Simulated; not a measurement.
**From PBE to G0W0: GaN (honeycomb monolayer)**

Wanted: the gap of GaN (honeycomb monolayer) with a many-body correction, and the time that it takes.

Method: PBE, then G0W0 on it, plane waves, PAW.

## (1) Starting point

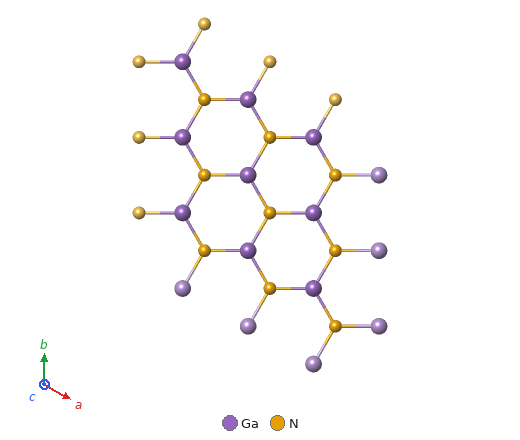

The starting structure, seen from above (gallium purple, nitrogen orange). 3×3×1 cells are drawn. Some periodic images of atoms are drawn too.

The cell holds 2 atoms: 1 Ga and 1 N. Cell: a = 3.212 Å, b = 3.212 Å, c = 23.200 Å, α = 90.0°, β = 90.0°, γ = 120.0°. Vacuum lies along c.

The structure was relaxed with PBE. The runs that relaxed it are not among those shown. The Coulomb interaction is cut off across the vacuum.

## (2) The PBE band structure

Levels along a band path and on the mesh show where this functional puts the band edges.

This step: DFT, PBE, plane waves, PAW; PAW set soft_1.

input.yaml reads:

```yaml
crystal:
  lattice:
    - [3.2121602344, 0.0, 0.0]
    - [-1.6060801172, 2.781812364, 0.0]
    - [0.0, 0.0, 23.2]
  atoms:
    - { symbol: Ga, position: [0.3333333333, 0.6666666667, 0.4999998985] }
    - { symbol: "N", position: [0.6666666667, 0.3333333333, 0.5000001015] }
  periodic: [true, true, false]
kpoints:
  mp_grid: { grid: [9, 9, 1] }
  band_path:
    path:
      - [0, 0, 0]
      - [0.5, 0, 0]
      - [0.3333333333333, 0.3333333333333, 0]
      - [0, 0, 0]
    npoints: 10
hamiltonian:
  xc: pbe
  pseudopotentials: { kind: paw, paw: { folder: soft_1 } }
scf:
  occupations: { method: fermi_dirac, width: 0.02 }
  n_extra_bands: 4
output:
  eigenvalues: true
  write_density: true
  write_potential: true
  elf: true
  volumetric_format: npy
```

The run is started by

```bash
$ dft run input.yaml --threads 3 --pin off --max-ram 92160MiB --backend cuda --events-out ev --progress --plain --runs-dir out --devices 1 --max-vram 13GiB
```

Numbers of over 12 decimals in the logs are rounded to 6 here.

Log:

```text
Warning: the atoms were moved onto the symmetric positions of the space group found under crystal.symmetry.tolerance 1.0e-5 (fractional; no operation is sought that the atoms, as they stand in a round, miss by more than twice it, and no atom is moved by as much as it), and the run uses the moved positions. Before a round's move an operation carried an atom to 4.71e-6 Å from where it should land, the largest such dist [...]
scf.n_extra_bands = 4 over 9 filled bands (N_el = 18.0): the run solves 13 bands
GPUs: using 1 of 1 available (devices: 1).
Engine: dft, x86_64-unknown-linux-gnu
Pseudopotentials: kind: paw
Pseudopotential: Ga, paw, valence charge 13, recommended cutoff 420 eV (normal), soft_1/Ga.paw
Pseudopotential: N, paw, valence charge 5, recommended cutoff 420 eV (normal), soft_1/N.paw
Functional definition: PBE
  parameter kappa = 0.804
  parameter beta = 0.066725
  exchange = pbe_x(kappa = kappa, mu = beta*pi^2/3)
  correlation = pbe_c(beta = beta)
device memory: the entry about to start is reckoned to put 1.2 GiB on a device that reports 59.4 GiB free (of which the cap on the GPU budget leaves the run 13.0 GiB)
GPU FFT provider: cuFFT
GPU libraries: cuBLAS 13.8.2, cuFFT 12.4.0, cuSOLVER 12.3.4
Crystal: 2 atoms, lattice volume = 207.307 Å³
Basis set: ecut = 420 eV, 4085 PW (Γ)
Bands: 13, of which v1, the nominal top of the filled ones, is band 9 counted from 1 (8 counted from 0)
Symmetry: 12 space group operations
Space group: P-6m2 (ITA 187), of the structure as read, at distance tolerance 5.9e-5 Å
k-points: 12 of 81 (time reversal used)
Non-local potential: Ga, projectors of the file, l = 0: 2, l = 1: 2, l = 2: 3, l = 3: 1
Non-local potential: N, projectors of the file, l = 0: 2, l = 1: 2, l = 2: 1
PAW form: soft (Blöchl's): semilocal exchange-correlation on the pseudo side does not see the compensation charge
PAW one-centre angular grid: Ga, 590 points (default); XC on 64 Gauss nodes
PAW one-centre angular grid: N, 110 points (default); XC on 64 Gauss nodes
Initial density: superposition of atomic densities (neutral atoms: chi_scale 0, normalization atom)
Initial wavefunctions: pseudopotential atomic-orbital guess
GPU buffer pool allocated for 92160 grid points (all kernels)
GPU transforms: local potential and band sums: pruned to the plane-wave sphere, on 24×24×160
Functional: x = pbe(κ = 0.804, μ = 0.219515), c = pbe(β = 0.066725)
SCF iter   1: F=—  HF=-4170.024835 eV  |F-HF|=—  |Δ(HF+E_count)|=         —  Δρ=6.16e-2  dr2=1.02e1  ethr=3.10e-3  ⟨swp⟩=8.2  Hψ=1279  notcnv=0
preconditioner: auto → none  [insulator: Δε(μ)=4.308 eV  Ē_g=16.933 eV  σ=0.020 eV  W_gap=1.00  n_scr=12 (ndim 8)  ℏωp=10.9 eV  f_vac=0.785  D(μ)=0.00/eV (n_scr^D=0)  ε∞_Penn≈1.4]
SCF iter   2: F=—  HF=-4168.245075 eV  |F-HF|=—  |Δ(HF+E_count)|=    1.78e0  Δρ=4.73e-2  dr2=4.06e0  ethr=3.10e-3  ⟨swp⟩=4.1  Hψ=527  notcnv=0
SCF iter   3: F=—  HF=-4167.226079 eV  |F-HF|=—  |Δ(HF+E_count)|=    1.02e0  Δρ=9.77e-3  dr2=1.16e-1  ethr=3.10e-3  ⟨swp⟩=3.1  Hψ=455  notcnv=0
SCF iter   4: F=—  HF=-4167.227882 eV  |F-HF|=—  |Δ(HF+E_count)|=   1.80e-3  Δρ=3.92e-3  dr2=2.66e-2  ethr=6.46e-4  ⟨swp⟩=3.8  Hψ=465  notcnv=0
SCF iter   5: F=—  HF=-4167.213294 eV  |F-HF|=—  |Δ(HF+E_count)|=   1.46e-2  Δρ=1.34e-3  dr2=4.73e-3  ethr=1.48e-4  ⟨swp⟩=3.0  Hψ=354  notcnv=0
SCF iter   6: F=—  HF=-4167.212013 eV  |F-HF|=—  |Δ(HF+E_count)|=   1.28e-3  Δρ=6.99e-4  dr2=1.07e-3  ethr=2.63e-5  ⟨swp⟩=3.2  Hψ=274  notcnv=0
SCF iter   7: F=—  HF=-4167.211679 eV  |F-HF|=—  |Δ(HF+E_count)|=   3.34e-4  Δρ=4.34e-5  dr2=4.57e-6  ethr=5.92e-6  ⟨swp⟩=3.2  Hψ=299  notcnv=0
SCF iter   8: F=—  HF=-4167.211753 eV  |F-HF|=—  |Δ(HF+E_count)|=   7.42e-5  Δρ=1.43e-5  dr2=3.17e-7  ethr=2.54e-8  ⟨swp⟩=3.1  Hψ=330  notcnv=0
SCF iter   9: F=—  HF=-4167.211753 eV  |F-HF|=—  |Δ(HF+E_count)|=   4.23e-9  Δρ=1.12e-5  dr2=2.46e-7  ethr=5.56e-10  ⟨swp⟩=7.0  Hψ=911  notcnv=0
SCF iter  10: F=-4167.211753 eV  HF=-4167.211753 eV  |F-HF|=6.60e-8  |Δ(HF+E_count)|=   9.74e-8  Δρ=5.27e-6  dr2=5.30e-8  ethr=5.56e-10  ⟨swp⟩=1.1  Hψ=471  notcnv=0
SCF 1 converged in 10 iterations: F = -4167.211753 eV  dr2 = 5.30e-8
  greatest PAW one-centre occupation: 0.996 electrons in one spin orbital (limit 2), on the Ga atom at site 0 (counted from 0), in its partial waves of l = 2
device memory: the entry about to start is reckoned to put 1.1 GiB on a device that reports 57.1 GiB free (of which the cap on the GPU budget leaves the run 13.0 GiB)
NSCF: frozen V_eff on 31 k-points, pencils in batches of 32, up to order 60
WARN: The output density's exchange-correlation potential varies sharply where the density is thin. Do not read a vacuum level from v_tot or v_xc, or from such a field of the output density. On a cell that repeats whose density bears no net charge and no dipole along the vacuum's axis use v_es (v_loc + v_h of the components); under efield.dipole_correction with no amplitude use v_es + v_field, which holds any externa [...]
SCF converged after 10 iterations
Free energy (F): -4167.211753 eV
Harris-Foulkes:  -4167.211753 eV  (|F-HF|=6.60e-8)
Internal energy: -4167.211753 eV  (E = F + TS)
E sigma→0 (E₀):  -4167.211753 eV
Fermi energy:    -4.209018 eV
--- Per-component energies (eV) ---
  E_band       = -269.324916
  E_kinetic    = 238.256525
  E_local      = -18785.979524  (includes V_loc(G=0)·N_el)
  E_nonlocal   = -55.988831
  E_hartree    = 9447.843911
  E_xc         = -121.207257
  E_vxc        = -129.227244  (∫ρ·V_xc dr)
  E_paw        = -2122.309526  (= ΣΔE_a)
  E_vpaw       = -432.075409  (= ΣTr[D̂ρ^β])
  E_aug_tail   = 0.000676  (compensation charges beyond the density's cutoff)
  E_ewald      = 7232.172273
  E_smearing   = -0.000000  (= −TS)
  E_closure    = 0.000000  (closes the sum)
  Σ components = -4167.211753   (vs F -4167.211753, Δ=0.00e0)
--- Band table (eV; the first three rows and the last of 12) ---
  k-point 0: bands = [... 5 lower, -17.7569, -7.8613, -5.5922, -5.5922, -3.1383, -0.5240 (-0.5277°), -0.1406, 0.6263]
  k-point 1: bands = [... 5 lower, -17.6896, -7.6681, -6.5984, -5.8362, -2.4210, -0.3594 (-0.3619°), 0.1634, 0.8193]
  k-point 2: bands = [... 5 lower, -17.4703, -8.3580, -7.1259, -6.4015, -1.3743, -0.0070 (-0.0074°), 0.9338, 1.3601]
  k-point 11: bands = [... 5 lower, -16.2240, -10.8420, -9.5338, -5.2937, -0.2255, 2.0874, 3.5797, 4.0465]
  ° read free of the cell's end (the report's vacuum.weakly_bound_levels)
```

It took 8.6 s on 1 × NVIDIA H100 80GB HBM3 (shared by 6 runs) with 3 threads of AMD EPYC 7R13 (Zen 3), shared host; peak memory 0.93 GiB; 3.7 s of CPU time.

Numbers from this step:

| Item | Value |
| --- | --- |
| filled bands | 9 |
| gap | 2.155 eV |
| valence top at | K |
| conduction bottom at | Γ |
| least direct gap | 2.454 eV |
| cell height | 23.2 Å |
| thickness between outer atoms | 1.78e-15 Å |
| ionisation potential (top face) | 5.294 eV |
| electron affinity (top face) | 3.138 eV |

Over mesh and path the gap is 2.155 eV, from k = (0.333, 0.333, 0.000) to k = Γ. The least direct gap found is 2.454 eV, at k = Γ. The program's warnings for this run: structure snapped to symmetry; xc potential rough in thin density.

Electronic bands along the path, in eV, zero at the top of the highest nominally filled band:

```tsv
point	band 6	band 7	band 8	band 9	band 10	band 11	band 12	band 13
Γ	-12.46	-2.57	-0.30	-0.30	2.16	4.77	5.15	5.92
M	-11.29	-6.07	-2.08	-0.34	4.77	5.23	8.25	9.23
K	-10.93	-5.55	-4.24	0.00	5.07	7.38	8.87	9.34
Γ	-12.46	-2.57	-0.30	-0.30	2.16	4.77	5.15	5.92
```

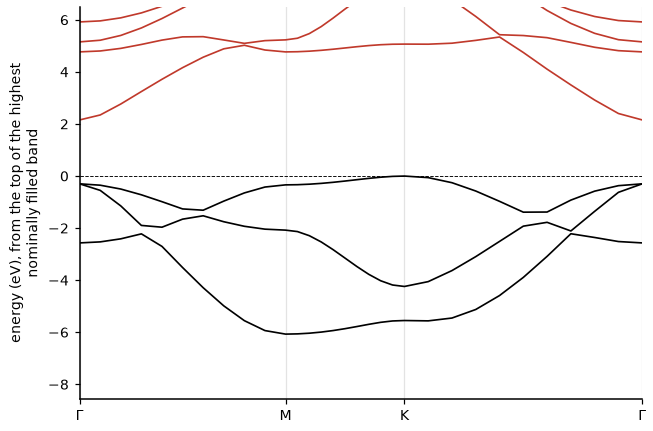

Electronic bands along the path; lines of filled and empty bands in two colours.

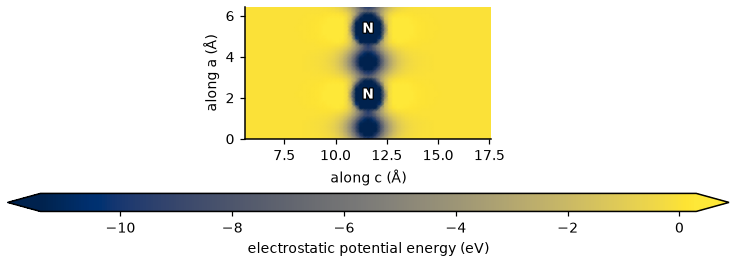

Electrostatic potential energy in the ca plane at fractional y = 0.333, with atoms of N within 0.2 Å of it. With pseudopotentials it is smooth inside the atoms' cores, unlike the true potential. The far vacuum is left out of the map.

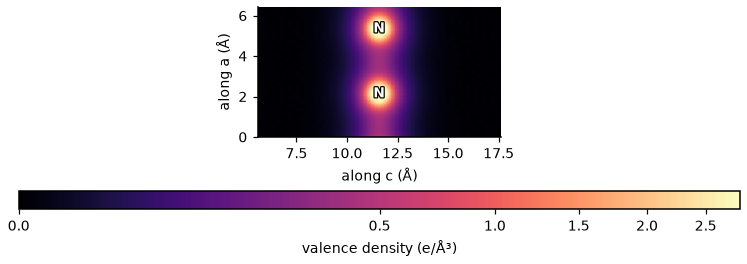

Valence density in the ca plane at fractional y = 0.333, with atoms of N within 0.2 Å of it. It is the smooth field of the valence electrons, not physical close to the nuclei. The colour scale is stretched toward low values. The far vacuum is left out of the map.

## (3) The quasiparticle correction

G0W0 replaces the xc potential by a self-energy built once from the orbitals of the start. Levels are corrected in the window of bands that the input names, at points of the mesh.

This step: G0W0 on PBE, plane waves, PAW; PAW set soft_1.

input.yaml, the sections that differ from step 2:

```yaml
kpoints:
  mp_grid: { grid: [9, 9, 1] }
scf:
  occupations: { method: fixed }
  convergence: { dr2_threshold: 1.0e-10 }
gw:
  n_empty_bands: 543
  ecut_chi: 110.0
  qp_bands: [v2, c2]
  qp_kpoints: band_edges
  screening: { model: contour_deformation }
# crystal, hamiltonian: as in step 2
# output: removed
```

Log:

```text
[...]
GPUs: using 1 of 1 available (devices: 1).
[...]
GPU FFT provider: cuFFT
GPU libraries: cuBLAS 13.8.2, cuFFT 12.4.0, cuSOLVER 12.3.4
Crystal: 2 atoms, lattice volume = 207.307 Å³
Basis set: ecut = 420 eV, 4085 PW (Γ)
Bands: 13, of which v1, the nominal top of the filled ones, is band 9 counted from 1 (8 counted from 0)
Symmetry: 12 space group operations
[...]
k-points: 12 of 81 (time reversal used)
[...]
GPU buffer pool allocated for 92160 grid points (all kernels)
[...]
SCF iter   1: F=—  HF=-4170.025186 eV  |F-HF|=—  |Δ(HF+E_count)|=         —  Δρ=6.16e-2  dr2=1.02e1  ethr=3.10e-3  ⟨swp⟩=6.2  Hψ=929  notcnv=0  defer=22
[...]
SCF iter  12: F=-4167.211753 eV  HF=-4167.211753 eV  |F-HF|=1.82e-12  |Δ(HF+E_count)|=  7.19e-11  Δρ=3.02e-8  dr2=1.50e-12  ethr=1.00e-12  ⟨swp⟩=9.3  Hψ=908  notcnv=0
SCF 1 converged in 12 iterations: F = -4167.211753 eV  dr2 = 1.50e-12
[...]
NSCF: frozen V_eff on 12 k-points, pencils in batches of 32, up to order 52
the band table was solved once the SCF had ended and its energy, with any forces and stress, was formed, with the checks that follow a solve (1321 applications of the Hamiltonian). They found nothing against the state; the energy, forces and stress were not computed again (output.eigenvalues in the input reference)
[...]
NSCF: frozen V_eff on 12 k-points
G₀W₀ screening: q 1/12
[... further progress lines ...]
[...]
SCF converged after 12 iterations
Free energy (F): -4167.211753 eV
[...]
Internal energy: -4167.211753 eV  (E = F + TS)
E sigma→0 (E₀):  -4167.211753 eV
Fermi energy:    -5.293962 eV
[...]
--- Band table (eV; the first three rows and the last of 12) ---
  k-point 0: bands = [... 5 lower, -17.7568, -7.8615, -5.5925, -5.5925, -3.1385, -0.5241 (-0.5277°), -0.1406, 0.6262]
  k-point 1: bands = [... 5 lower, -17.6895, -7.6683, -6.5987, -5.8366, -2.4212, -0.3595 (-0.3620°), 0.1634, 0.8193]
  k-point 2: bands = [... 5 lower, -17.4703, -8.3582, -7.1261, -6.4018, -1.3745, -0.0071 (-0.0075°), 0.9337, 1.3601]
  k-point 11: bands = [... 5 lower, -16.2241, -10.8422, -9.5341, -5.2940, -0.2256, 2.0871, 3.5795, 4.0463]
  ° read free of the cell's end (the report's vacuum.weakly_bound_levels)
--- G₀W₀: contour deformation, 6 samples at zero and on the imaginary axis and 3 off it, 81 q-points, 543 empty bands' worth ---
  eigenvalues of the whole cell's RPA ε∞ on this k-mesh (on a slab, of 1 + 4πα/V) = 1.1015, 1.7341, 1.7341; static W/v taken at q = 0 is 0.749689
  gw.qp_kpoints: band_edges: 8 of 12 stored k-points solved, in 1 pass; an edge of the gap read off the rows below is read off those points alone
    valence top: of the k-points left out ik 7 came nearest to being solved in a further pass, in band 9 (counted from 1, as in the quasiparticle table): it holds the edge there only if its correction is more favourable than any solved in that band by at least 0.624 eV; those differ by 0.173 eV
    conduction bottom: of the k-points left out ik 5 came nearest to being solved in a further pass, in band 10 (counted from 1, as in the quasiparticle table): it holds the edge there only if its correction is more favourable than any solved in that band by at least 1.391 eV; those differ by 0.227 eV
    ik  band        ε_KS         Σx   Σc(E_QP)       V_xc       Z   E_QP_lin       E_QP  E_QP is
     0     8     -5.5925   -24.3640     2.6425   -20.6202  0.7576    -6.7217    -6.6938  root
     0     9     -5.5925   -24.3640     2.6425   -20.6202  0.7576    -6.7217    -6.6938  root
     0    10     -3.1385    -8.7379    -2.7905   -12.5235  0.8112    -2.1253    -2.1433  root
     0    11     -0.5241    -2.2006    -1.4088    -4.1300  0.8762     0.0006    -0.0036  root
     1     8     -6.5987   -23.3544     2.6591   -19.5519  0.7509    -7.7798    -7.7421  root
     1     9     -5.8366   -24.0339     2.6954   -20.2184  0.7556    -6.9867    -6.9567  root
     1    10     -2.4212    -8.7685    -2.6454   -12.3849  0.8064    -1.4315    -1.4503  root
     1    11     -0.3595    -2.5770    -1.5535    -4.7098  0.8664     0.2252     0.2197  root
     3     8     -6.9771   -22.5576     2.9467   -18.4422  0.7449    -8.1846    -8.1458  root
     3     9     -6.3713   -19.1401     2.9757   -14.9196  0.7312    -7.6694    -7.6161  root
     3    10     -0.5032    -7.8110    -3.2954   -12.1759  0.7975     0.5956     0.5663  root
     3    11     -0.0119    -5.8412    -2.9979    -9.7713  0.7969     0.9420     0.9203  root
     4     8     -7.3243   -22.0889     3.0175   -17.8981  0.7416    -8.5377    -8.4975  root
     4     9     -5.7346   -20.2311     2.9128   -16.1528  0.7349    -6.9403    -6.9001  root
     4    10     -0.4363    -5.4683    -3.2233    -9.5461  0.8033     0.4353     0.4183  root
     4    11     -0.0999    -9.0070    -3.6634   -13.8342  0.7928     1.0984     1.0638  root
     6     8     -7.1246   -22.3868     2.9475   -18.2530  0.7431    -8.3541    -8.3109  root
     6     9     -6.6444   -18.7846     3.0286   -14.4860  0.7286    -7.9737    -7.9145  root
     6    10     -0.5637    -7.0446    -3.0111   -11.0527  0.8001     0.4595     0.4333  root
     6    11      0.0929    -5.4354    -2.7565    -9.1062  0.8032     1.0276     1.0071  root
     8     8     -7.9184   -21.5267     3.1211   -17.2060  0.7342    -9.1655    -9.1179  root
     8     9     -5.5623   -20.5720     2.9061   -16.5265  0.7353    -6.7393    -6.7017  root
     8    10     -0.4514    -5.2812    -3.2970    -9.4211  0.8042     0.4079     0.3914  root
     8    11      0.5511    -9.3535    -3.8432   -14.4129  0.7798     1.8123     1.7672  root
    10     8     -8.8825   -20.7301     3.3836   -16.1262  0.7173   -10.1688   -10.1028  root
    10     9     -5.4784   -20.6770     2.8873   -16.6613  0.7358    -6.6431    -6.6068  root
    10    10     -0.2565    -5.4171    -3.4123    -9.7086  0.7985     0.6417     0.6226  root
    10    11      1.5166    -8.8679    -4.0943   -14.1853  0.7534     2.8049     2.7398  root
    11     8     -9.5341   -20.0918     3.6091   -15.2597  0.7036   -10.8335   -10.7572  root
    11     9     -5.2940   -21.0769     2.8851   -17.0944  0.7359    -6.4244    -6.3913  root
    11    10     -0.2256    -5.2395    -3.5395    -9.6559  0.7979     0.6709     0.6512  root
    11    11      2.0871    -9.4951    -4.5185   -15.3101  0.7318     3.4640     3.3836  root
```

Elapsed: 31 s, on 1 × NVIDIA H100 80GB HBM3 (shared by 6 runs) with 3 threads; peak memory 2.3 GiB.

Numbers from this step:

- bands summed: 552
- plane waves in the screening matrix: 549
- q-points in the mesh: 81
- G0W0 gap over the corrected points: 4.248 eV
- k of the valence top: 0.3333, 0.3333, 0
- k of the conduction bottom: 0, 0, 0
- starting gap on the mesh: 2.156 eV
- Z at the valence top: 0.7359
- Z at the conduction bottom: 0.8112
- least direct G0W0 gap over the corrected points: 4.551 eV

Over 8 of 12 irreducible mesh points the G0W0 gap is 4.248 eV, from k = (0.333, 0.333, 0.000) to k = Γ. The PBE gap of this run on the mesh is 2.156 eV. The two states that bound the G0W0 gap lie that far apart at the start, so the correction of the gap is 4.248 − 2.156 = +2.092 eV. The program's warnings for this run: structure snapped to symmetry.

Labels follow the order of the start: v1 is the top filled band, c1 the lowest empty one; levels that stay degenerate share a row, the window can cut a multiplet, doubted levels are not marked in this list, bands outside the window were not corrected, and the list may be a part of the corrected levels. Levels before and after the correction, in eV, zero at the valence-band top of each column:

```tsv
	conduction bottom	valence top
Kohn-Sham	2.16	0.00
G0W0	4.25	0.00
```

```tsv
	level	occupation	energy (eV)
Kohn-Sham	Γ v2-v1	2	-0.299
Kohn-Sham	Γ c1	0	2.155
Kohn-Sham	Γ c2	0	4.770
Kohn-Sham	(0.333 0.333 0) v2	2	-4.240
Kohn-Sham	(0.333 0.333 0) v1	2	0.000
Kohn-Sham	(0.333 0.333 0) c1	0	5.068
Kohn-Sham	(0.333 0.333 0) c2	0	7.381
G0W0	Γ v2-v1	2	-0.303
G0W0	Γ c1	0	4.248
G0W0	Γ c2	0	6.388
G0W0	(0.333 0.333 0) v2	2	-4.366
G0W0	(0.333 0.333 0) v1	2	0.000
G0W0	(0.333 0.333 0) c1	0	7.043
G0W0	(0.333 0.333 0) c2	0	9.775
```

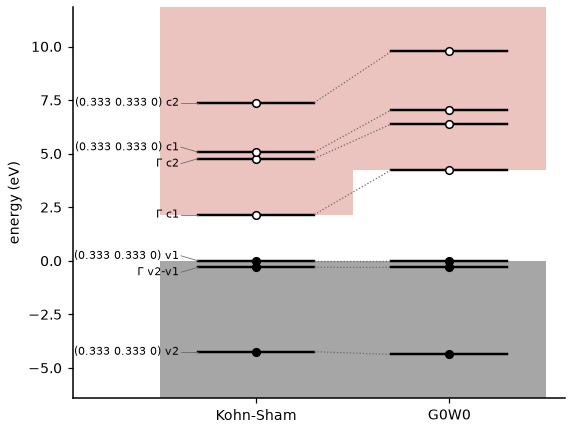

Levels before and after the correction. Shaded: valence and conduction bands. Filled marks are occupied levels, open marks empty ones.

The parts of the quasiparticle energy for the two states that bound the G0W0 gap, in eV on the run's own scale (QP = start + Σx + Σc − Vxc, with Σc at the quasiparticle energy):

```tsv
edge	k	band	start	Σx	Σc	Vxc	Z	QP
valence top	(0.333, 0.333, 0.000)	9	−5.294	−21.077	2.885	−17.094	0.736	−6.391
conduction bottom	Γ	10	−3.139	−8.738	−2.791	−12.524	0.811	−2.143
```

[end of part 1 of 2]

[Paths, hosts, dates, memory and timing lines, banners, echoed tables and standing remarks are left out of the program output.]

[Logs are printed without paths, hosts, clocks, repeated set-up lines and the standing remarks that a program may print on its own settings, such as how far it seeks lower states.]

[Runs of the session that timed out or met a known fault of the program may be left out.]

[Cells called generated may have been cut or substituted from an entry of the Crystallography Open Database or the Materials Project.]

[Hosts, paths, dates, database ids (printed as entryN), source tags and the programs' standing remarks are cut or masked in the printed files.]
